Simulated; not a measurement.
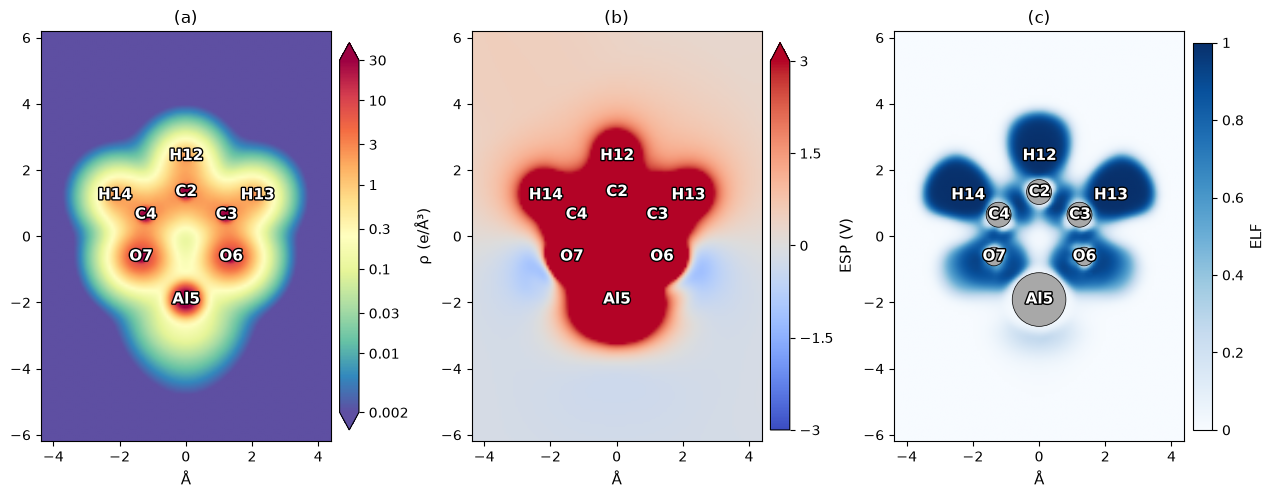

The picture shows: C₄H₇AlO₂. (a) electron density; (b) electrostatic potential; (c) electron localisation function on the plane of atoms C3, O6 and Al5. Grey discs cover the atomic cores in the ELF map.

Geometry: B3LYP-D3(BJ)/def2-SVP.

Computed with isolated molecule in a Gaussian basis; Kohn-Sham density functional theory, functional PBE0.

```csv
atom,x (Å),y (Å),z (Å)
C,1.4051,-2.8746,0.6959
C,-1.2143,0.6380,-0.4860
C,-1.8606,-0.5761,-0.2214
C,0.1243,0.6767,-0.8967
Al,0.4235,-2.1453,-0.8360
O,-1.3372,-1.7303,-0.3172
O,0.8755,-0.3336,-1.0701
H,1.9197,-3.8206,0.4574
H,0.7312,-3.0765,1.5472
H,2.1736,-2.1678,1.0556
H,0.3689,-2.8290,-2.2648
H,-1.7643,1.5716,-0.3707
H,-2.9166,-0.5508,0.1012
H,0.5869,1.6606,-1.0909
```

### Interpret the plot.

The section cuts through C, Al, O and H sites. C–O (1.27 Å): ρ at the midpoint is about 2.8 e/Å³; the ELF peaks at about 0.90 between the atoms, as expected for a polar covalent bond. C–C (1.40 Å): the density is about 2.1 e/Å³ at the midpoint; the ELF peaks at about 0.95 between the atoms (a covalent bond). Al–O (1.88 Å): ρ at the midpoint is about 0.55 e/Å³; the ELF peaks at about 0.90 in the valence shell of O, 0.7 Å from its nucleus, and is about 0.45 at the midpoint. C–H (1.09 Å): ρ is about 1.9 e/Å³ halfway; the ELF climbs to about 1 towards the hydrogen, as it does in any bond to H: an ordinary covalent bond to hydrogen. The ELF also peaks beside O6 and O7, away from the bonds: lone-pair regions. Outside the dense part of the molecule the potential is most negative (−1.2 V) near O6 and O7.

Run time: the run behind this (14 atoms in its input) took 6.9 s on 2 threads of Intel Xeon 6975P-C (Granite Rapids). Command: `dft run input.yaml --threads 2 --pin off --max-ram 5220MiB --events-out events.jsonl --progress --plain --runs-dir runs`. The host was shared, so the time is rough. The program was a development build.
